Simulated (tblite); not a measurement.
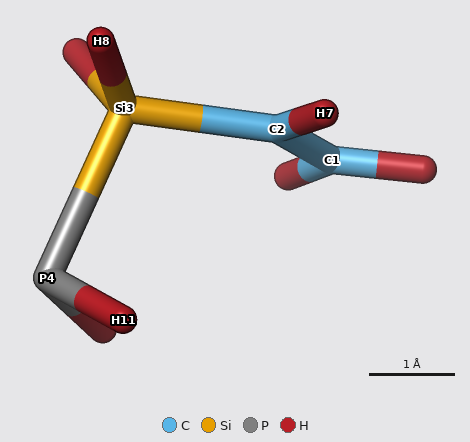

The structure as given in the input (stick view, seen at a tilt; atoms are numbered from 1 in the order of the input). Bond lengths as drawn: C–C 1.34 Å, C–H 1.09 Å, C–Si 1.83 Å, H–P 1.41 Å, H–Si 1.48 Å and P–Si 2.22 Å.

# Geometry relaxation of C₂H₇PSi (part 1 of 3)

The run: geometry relaxation of C₂H₇PSi. Method and program: GFN2-xTB, R-SCC, ALPB solvent benzene (tblite 0.8.0).

Input file (run.py)
```python
# GFN2-xTB harmonic vibrations with ASE
import json
import numpy as np
from ase import Atoms
from rdkit import Chem
from rdkit.Chem import AllChem
from tblite.ase import TBLite
from ase.units import kJ, mol as mol_
from ase.units import Debye
from ase.optimize import BFGS
from ase.vibrations import Infrared
from ase.thermochemistry import IdealGasThermo

rdmol = Chem.AddHs(Chem.MolFromSmiles('C=C[SiH2]P'))
AllChem.EmbedMolecule(rdmol, randomSeed=1308)
AllChem.MMFFOptimizeMolecule(rdmol, maxIters=500)
mol = Atoms([a.GetSymbol() for a in rdmol.GetAtoms()], positions=rdmol.GetConformer().GetPositions())
start = mol.get_positions()

mol.calc = TBLite(
    method="GFN2-xTB",
    multiplicity=1,
    accuracy=0.01,
    mixer_damping=0.8,
    solvation=("alpb", "benzene"),
    verbosity=0,
)
opt = BFGS(mol, trajectory="opt.traj", logfile="-")
done = opt.run(fmax=0.005, steps=300)
print("converged:", done, "after", opt.nsteps, "steps")
print("Final positions (angstrom):")
for a in mol:
    print(f"{a.symbol:<2} {a.x:12.6f} {a.y:12.6f} {a.z:12.6f}")
print(f"E: {mol.get_potential_energy() / (kJ / mol_):.6f} kJ/mol")
print(f"Dipole: {np.linalg.norm(mol.get_dipole_moment()) / Debye:.4f} D")
print("Charges:", np.round(mol.get_charges(), 4))
vib = Infrared(mol, delta=0.01, nfree=2)
vib.run()
vib.summary()
nvib = 3 * len(mol) - 6
keep = np.sort(np.argsort(np.abs(vib.get_energies()))[-nvib:])  # drop translations and rotations, keep imaginary modes
hnu = vib.get_energies()[keep]
thermo = IdealGasThermo(vib_energies=hnu, potentialenergy=mol.get_potential_energy(), atoms=mol, geometry="nonlinear",
                        symmetrynumber=1, spin=0.0, ignore_imag_modes=True)
G = thermo.get_gibbs_energy(temperature=273.15, pressure=101325.0)
H, S = thermo.get_enthalpy(273.15, verbose=False), thermo.get_entropy(273.15, 101325.0, verbose=False)
json.dump(dict(energy=mol.get_potential_energy(), forces=mol.get_forces().tolist(), dipole=mol.get_dipole_moment().tolist(), charges=mol.get_charges().tolist(),
               symbols=mol.get_chemical_symbols(), start=start.tolist(), final=mol.positions.tolist(), success=bool(done), hnu=[[e.real, e.imag] for e in hnu], G=G, H=H, S=S, zpe=thermo.get_ZPE_correction(), intensities=vib.intensities[keep].tolist()), open("results.json", "w"))
```

Run on 1 thread of Arm Neoverse V2, 24 GiB of memory available, shared host.

Command:
```bash
python run.py
```

The program's output
```
Step     Time          Energy          fmax
BFGS:    0 17:25:17     -327.816902        1.616940
BFGS:    1 17:25:17     -327.864608        0.933516
BFGS:    2 17:25:17     -327.886864        0.397514
BFGS:    3 17:25:17     -327.899217        0.329685
BFGS:    4 17:25:17     -327.915503        0.321985
BFGS:    5 17:25:17     -327.920011        0.233027
BFGS:    6 17:25:17     -327.922475        0.129738
BFGS:    7 17:25:17     -327.923949        0.112990
BFGS:    8 17:25:17     -327.925768        0.161960
BFGS:    9 17:25:17     -327.927601        0.179082
BFGS:   10 17:25:17     -327.929109        0.115253
BFGS:   11 17:25:17     -327.929971        0.069707
BFGS:   12 17:25:17     -327.930626        0.070116
BFGS:   13 17:25:17     -327.931289        0.098671
BFGS:   14 17:25:17     -327.931839        0.092428
BFGS:   15 17:25:17     -327.932189        0.045799
BFGS:   16 17:25:17     -327.932388        0.039714
BFGS:   17 17:25:17     -327.932544        0.035824
BFGS:   18 17:25:17     -327.932739        0.055306
BFGS:   19 17:25:18     -327.932991        0.068882
BFGS:   20 17:25:18     -327.933298        0.066550
BFGS:   21 17:25:18     -327.933646        0.056825
BFGS:   22 17:25:18     -327.934029        0.062551
BFGS:   23 17:25:18     -327.934429        0.074623
BFGS:   24 17:25:18     -327.934798        0.059125
BFGS:   25 17:25:18     -327.935095        0.046577
BFGS:   26 17:25:18     -327.935325        0.043413
BFGS:   27 17:25:18     -327.935538        0.035666
BFGS:   28 17:25:18     -327.935757        0.044141
BFGS:   29 17:25:18     -327.935954        0.038635
BFGS:   30 17:25:18     -327.936110        0.039264
BFGS:   31 17:25:18     -327.936244        0.043766
BFGS:   32 17:25:18     -327.936374        0.037893
BFGS:   33 17:25:18     -327.936494        0.026640
BFGS:   34 17:25:18     -327.936586        0.021335
BFGS:   35 17:25:18     -327.936653        0.024762
BFGS:   36 17:25:18     -327.936715        0.028042
BFGS:   37 17:25:18     -327.936778        0.022921
BFGS:   38 17:25:18     -327.936827        0.016548
BFGS:   39 17:25:18     -327.936859        0.015137
BFGS:   40 17:25:18     -327.936887        0.017870
BFGS:   41 17:25:18     -327.936929        0.021848
BFGS:   42 17:25:18     -327.936990        0.023495
BFGS:   43 17:25:18     -327.937058        0.025231
BFGS:   44 17:25:18     -327.937121        0.027202
BFGS:   45 17:25:18     -327.937187        0.027633
BFGS:   46 17:25:18     -327.937279        0.028969
BFGS:   47 17:25:18     -327.937405        0.030538
BFGS:   48 17:25:18     -327.937528        0.028208
BFGS:   49 17:25:18     -327.937606        0.021836
BFGS:   50 17:25:18     -327.937651        0.020959
BFGS:   51 17:25:18     -327.937704        0.028263
BFGS:   52 17:25:18     -327.937787        0.029190
BFGS:   53 17:25:18     -327.937887        0.026139
BFGS:   54 17:25:18     -327.937962        0.022656
BFGS:   55 17:25:18     -327.938012        0.023874
BFGS:   56 17:25:18     -327.938072        0.033280
BFGS:   57 17:25:18     -327.938172        0.039308
BFGS:   58 17:25:18     -327.938299        0.037042
BFGS:   59 17:25:18     -327.938438        0.034020
BFGS:   60 17:25:18     -327.938577        0.038175
BFGS:   61 17:25:18     -327.938765        0.043132
BFGS:   62 17:25:18     -327.939086        0.058594
BFGS:   63 17:25:18     -327.939741        0.072412
BFGS:   64 17:25:18     -327.940563        0.082502
BFGS:   65 17:25:18     -327.940866        0.074932
BFGS:   66 17:25:18     -327.941256        0.120082
BFGS:   67 17:25:18     -327.941563        0.042790
BFGS:   68 17:25:18     -327.941758        0.042191
BFGS:   69 17:25:18     -327.940772        0.241015
BFGS:   70 17:25:18     -327.943005        0.073468
BFGS:   71 17:25:18     -327.943531        0.063006
BFGS:   72 17:25:18     -327.943811        0.174165
BFGS:   73 17:25:18     -327.944449        0.022625
BFGS:   74 17:25:18     -327.944592        0.022369
BFGS:   75 17:25:18     -327.944741        0.036461
BFGS:   76 17:25:18     -327.944813        0.031971
BFGS:   77 17:25:18     -327.945065        0.036813
BFGS:   78 17:25:18     -327.945196        0.021109
BFGS:   79 17:25:18     -327.945314        0.024564
BFGS:   80 17:25:18     -327.945369        0.010627
BFGS:   81 17:25:18     -327.945391        0.014506
BFGS:   82 17:25:18     -327.945408        0.015895
BFGS:   83 17:25:18     -327.945427        0.017008
BFGS:   84 17:25:18     -327.945453        0.015960
BFGS:   85 17:25:18     -327.945469        0.009697
BFGS:   86 17:25:18     -327.945476        0.006870
BFGS:   87 17:25:18     -327.945479        0.004745
converged: True after 87 steps
Final positions (angstrom):
C     -1.932545     0.296524     0.285393
C     -0.817210    -0.386296     0.499009
Si     0.573852    -0.620613    -0.756963
P      2.419918     0.536651    -0.175625
H     -2.140724     0.759400    -0.665846
H     -2.690207     0.421735     1.044940
H     -0.665650    -0.828469     1.478904
H      0.977002    -2.031714    -0.797068
H      0.176944    -0.131435    -2.080861
H      1.761388     1.741252    -0.005224
H      2.337234     0.242963     1.173342
E: -31641.928693 kJ/mol
Dipole: 2.3083 D
Charges: [-0.0757 -0.1197  0.4671 -0.317   0.0393  0.0442  0.0406 -0.0671 -0.066
  0.0266  0.0278]
-------------------------------------
 Mode    Frequency        Intensity
  #    meV     cm^-1   (D/Å)^2 amu^-1
-------------------------------------
  0    1.4i     11.3i     0.0359
  1    0.0i      0.0i     0.0000
  2    0.0i      0.0i     0.0000
  3    0.0i      0.0i     0.0000
  4    0.9       7.6      0.0233
  5    1.7      13.4      0.0030
  6    7.0      56.8      0.0167
  7    8.1      65.6      0.2544
  8   17.4     140.1      0.1319
  9   34.4     277.1      0.0170
 10   52.6     424.6      0.8841
 11   56.8     457.7      0.6541
 12   61.1     492.7      0.5745
 13   69.8     563.1      0.4481
 14   78.1     630.2      5.2412
 15   84.4     680.4      1.7544
 16   87.2     703.2      0.2004
 17   90.4     728.9      6.4549
 18   92.6     746.7      5.7511
 19  114.1     920.4      0.4741
 20  124.4    1003.4      0.1783
 21  127.0    1024.6      0.3734
 22  142.3    1148.1      0.3193
 23  157.1    1267.2      0.0325
 24  175.0    1411.3      0.0274
 25  205.2    1654.9      0.3410
 26  273.8    2208.5      5.2595
 27  275.5    2222.2      5.4150
 28  284.2    2292.4      5.1416
 29  295.0    2379.7      4.8806
 30  372.9    3007.5      0.8021
 31  380.6    3069.8      0.9822
 32  384.5    3101.3      0.9075
-------------------------------------
Zero-point energy: 2.027 eV
Static dipole moment: 2.308 D
Maximum force on atom in `equilibrium`: 0.0047 eV/Å

Enthalpy components at T = 273.15 K:
===============================
Enthalpy components at T = 273.15 K:
===============================
E_pot               -327.945 eV
E_ZPE                  2.026 eV
Cv_trans (0->T)        0.035 eV
Cv_rot (0->T)          0.035 eV
Cv_vib (0->T)          0.101 eV
-------------------------------
U                   -325.748 eV
===============================
(C_v -> C_p)           0.024 eV
-------------------------------
H                   -325.725 eV
===============================

Entropy components at T = 273.15 K and P = 101325.0 Pa:
=================================================
{"":15s}{"S":13s}     {"T*S:13s}
S_trans (1 bar)    0.0016912 eV/K        0.462 eV
S_rot              0.0011417 eV/K        0.312 eV
S_elec             0.0000000 eV/K        0.000 eV
S_vib              0.0007135 eV/K        0.195 eV
S (1 bar -> P)    -0.0000011 eV/K       -0.000 eV
-------------------------------------------------
S                  0.0035452 eV/K        0.968 eV
=================================================

Free energy components at T = 273.15 K and P = 101325.0 Pa:
=======================
    H       -325.725 eV
 -T*S         -0.968 eV
-----------------------
    G       -326.693 eV
=======================
```

Trajectory as extended XYZ (Å, eV, eV/Å), 43 of the 88 frames kept, from step=0 to step=87
```
11
Properties=species:S:1:pos:R:3:forces:R:3 step=0 energy=-327.81690
C    -1.7165    0.4767    0.3632    0.3252  -0.5621   0.2024
C    -0.8051   -0.5047    0.3993   -1.4299   0.4987   0.5667
Si    0.5850   -0.7505   -0.7693    0.4866  -0.4388  -1.0921
P     2.1925    0.6606   -0.1839    0.4928   0.6066   0.3644
H    -1.7131    1.2518   -0.3991    0.0122  -0.2718   0.2095
H    -2.5044    0.5260    1.1101    0.1439   0.1331  -0.1973
H    -0.8580   -1.2557    1.1808   -0.2288   0.1443   0.1489
H     1.0966   -2.1377   -0.6666   -0.0382   0.2505  -0.0170
H     0.1609   -0.4528   -2.1587    0.1636  -0.0193   0.2159
H     1.3801    1.8125   -0.0761    0.2345  -0.5195   0.0994
H     2.1821    0.3737    1.2003   -0.1620   0.1783  -0.5009
11
Properties=species:S:1:pos:R:3:forces:R:3 step=2 energy=-327.88686
C    -1.7202    0.4742    0.3687    0.0947  -0.2028   0.0584
C    -0.8288   -0.5052    0.4105    0.0497  -0.0258  -0.3295
Si    0.5951   -0.7604   -0.7954   -0.0560   0.1358   0.1374
P     2.2085    0.6778   -0.1748    0.3358   0.0917  -0.1090
H    -1.7124    1.2418   -0.3915    0.0121  -0.1017   0.0347
H    -2.5007    0.5309    1.1044   -0.1902   0.1752   0.1174
H    -0.8665   -1.2511    1.1866   -0.2524  -0.0283   0.3058
H     1.0960   -2.1311   -0.6672    0.0624   0.0042  -0.0185
H     0.1658   -0.4529   -2.1543    0.0603   0.0544  -0.1584
H     1.3868    1.7966   -0.0724    0.0407  -0.2157   0.1284
H     2.1764    0.3795    1.1852   -0.1571   0.1129  -0.1666
11
Properties=species:S:1:pos:R:3:forces:R:3 step=4 energy=-327.91550
C    -1.7229    0.4658    0.3755    0.0530  -0.1462   0.0128
C    -0.8342   -0.5181    0.4008   -0.1008  -0.0759   0.1502
Si    0.5988   -0.7549   -0.7996    0.1004   0.1758   0.1494
P     2.2400    0.6908   -0.1801    0.0398  -0.2008  -0.2486
H    -1.7112    1.2289   -0.3850   -0.0036   0.0011  -0.0597
H    -2.5101    0.5454    1.1085   -0.0230   0.0521   0.0479
H    -0.8885   -1.2466    1.2064   -0.0995   0.0657  -0.0268
H     1.1003   -2.1269   -0.6689    0.0571   0.0280  -0.0224
H     0.1731   -0.4488   -2.1634    0.0670   0.0537  -0.0935
H     1.3925    1.7741   -0.0611   -0.0371   0.0274   0.0542
H     2.1622    0.3903    1.1668   -0.0534   0.0192   0.0365
11
Properties=species:S:1:pos:R:3:forces:R:3 step=6 energy=-327.92248
C    -1.7242    0.4593    0.3782   -0.0491   0.0194  -0.0205
C    -0.8390   -0.5264    0.4033   -0.0314   0.0173   0.0921
Si    0.6036   -0.7460   -0.7955   -0.0135   0.0294   0.0280
P     2.2521    0.6876   -0.1913   -0.0954  -0.0791  -0.0385
H    -1.7108    1.2230   -0.3846    0.0015  -0.0374  -0.0283
H    -2.5135    0.5527    1.1114    0.0447  -0.0039  -0.0049
H    -0.9012   -1.2435    1.2136   -0.0468  -0.0531   0.0167
H     1.1044   -2.1231   -0.6706    0.0362   0.0829  -0.0234
H     0.1795   -0.4450   -2.1696    0.0893   0.0341   0.0429
H     1.3940    1.7664   -0.0553    0.0387   0.0050  -0.0298
H     2.1552    0.3950    1.1604    0.0257  -0.0146  -0.0344
11
Properties=species:S:1:pos:R:3:forces:R:3 step=8 energy=-327.92577
C    -1.7273    0.4573    0.3776   -0.0260   0.0333  -0.0018
C    -0.8427   -0.5279    0.4106    0.0294   0.0148  -0.0191
Si    0.6032   -0.7401   -0.7903   -0.1417  -0.0775  -0.0118
P     2.2493    0.6798   -0.1992   -0.0282   0.0635   0.0768
H    -1.7106    1.2185   -0.3873    0.0003  -0.0304  -0.0263
H    -2.5122    0.5553    1.1128   -0.0133   0.0034   0.0082
H    -0.9095   -1.2466    1.2175   -0.0333  -0.0632   0.0463
H     1.1090   -2.1156   -0.6731    0.0312   0.0647  -0.0144
H     0.1888   -0.4406   -2.1690    0.0710   0.0332   0.0661
H     1.3972    1.7646   -0.0555    0.0621  -0.0142  -0.0599
H     2.1548    0.3954    1.1559    0.0485  -0.0277  -0.0641
11
Properties=species:S:1:pos:R:3:forces:R:3 step=10 energy=-327.92911
C    -1.7317    0.4559    0.3771    0.0158   0.0030   0.0328
C    -0.8470   -0.5293    0.4199   -0.0148  -0.0331  -0.0365
Si    0.5943   -0.7379   -0.7847   -0.0933  -0.0673   0.0063
P     2.2449    0.6739   -0.2048    0.0580   0.0666   0.0331
H    -1.7105    1.2114   -0.3926   -0.0067  -0.0137  -0.0153
H    -2.5119    0.5587    1.1151   -0.0609   0.0192   0.0063
H    -0.9216   -1.2531    1.2240   -0.0080   0.0019   0.0126
H     1.1169   -2.1029   -0.6770    0.0358  -0.0245   0.0027
H     0.2044   -0.4329   -2.1645    0.0085   0.0447   0.0027
H     1.4047    1.7625   -0.0599    0.0177   0.0402  -0.0509
H     2.1575    0.3937    1.1474    0.0480  -0.0370   0.0063
11
Properties=species:S:1:pos:R:3:forces:R:3 step=12 energy=-327.93063
C    -1.7333    0.4556    0.3789   -0.0044  -0.0034   0.0254
C    -0.8509   -0.5320    0.4227   -0.0627  -0.0314  -0.0001
Si    0.5864   -0.7403   -0.7821    0.0529   0.0077   0.0094
P     2.2459    0.6744   -0.2058    0.0151  -0.0186  -0.0286
H    -1.7109    1.2071   -0.3956   -0.0091  -0.0158   0.0090
H    -2.5149    0.5614    1.1160   -0.0356   0.0190  -0.0131
H    -0.9275   -1.2558    1.2276    0.0000   0.0183  -0.0002
H     1.1226   -2.0987   -0.6785    0.0269  -0.0538   0.0084
H     0.2119   -0.4266   -2.1624   -0.0220   0.0414  -0.0216
H     1.4090    1.7642   -0.0647    0.0002   0.0573  -0.0260
H     2.1617    0.3908    1.1441    0.0386  -0.0207   0.0375
11
Properties=species:S:1:pos:R:3:forces:R:3 step=15 energy=-327.93219
C    -1.7365    0.4552    0.3829   -0.0274  -0.0213  -0.0214
C    -0.8602   -0.5381    0.4237    0.0088   0.0021  -0.0083
Si    0.5841   -0.7425   -0.7790    0.0436   0.0137  -0.0032
P     2.2476    0.6737   -0.2085   -0.0289  -0.0213   0.0019
H    -1.7124    1.2008   -0.3972   -0.0092   0.0013   0.0144
H    -2.5225    0.5665    1.1155   -0.0041   0.0051  -0.0098
H    -0.9338   -1.2574    1.2322   -0.0067  -0.0051   0.0025
H     1.1311   -2.1004   -0.6791   -0.0102   0.0000   0.0040
H     0.2166   -0.4153   -2.1614   -0.0208   0.0113   0.0302
H     1.4149    1.7715   -0.0730    0.0319  -0.0080   0.0017
H     2.1711    0.3860    1.1438    0.0231   0.0221  -0.0119
11
Properties=species:S:1:pos:R:3:forces:R:3 step=17 energy=-327.93254
C    -1.7388    0.4536    0.3824   -0.0084  -0.0192  -0.0197
C    -0.8618   -0.5394    0.4235    0.0217   0.0018  -0.0068
Si    0.5864   -0.7419   -0.7781   -0.0314  -0.0149   0.0088
P     2.2464    0.6719   -0.2094    0.0243   0.0086   0.0042
H    -1.7134    1.1996   -0.3967   -0.0092   0.0069  -0.0003
H    -2.5245    0.5678    1.1147   -0.0048  -0.0094  -0.0065
H    -0.9355   -1.2579    1.2331   -0.0037  -0.0021  -0.0095
H     1.1323   -2.1009   -0.6789   -0.0128   0.0109   0.0018
H     0.2161   -0.4120   -2.1594   -0.0165   0.0068   0.0306
H     1.4181    1.7729   -0.0746    0.0249  -0.0119   0.0057
H     2.1747    0.3864    1.1433    0.0159   0.0225  -0.0083
```

Time and hardware: the tblite run behind this (11 atoms in its input) needed 1.8 s of wall time on one thread of Arm Neoverse V2. The machine was shared with other jobs.
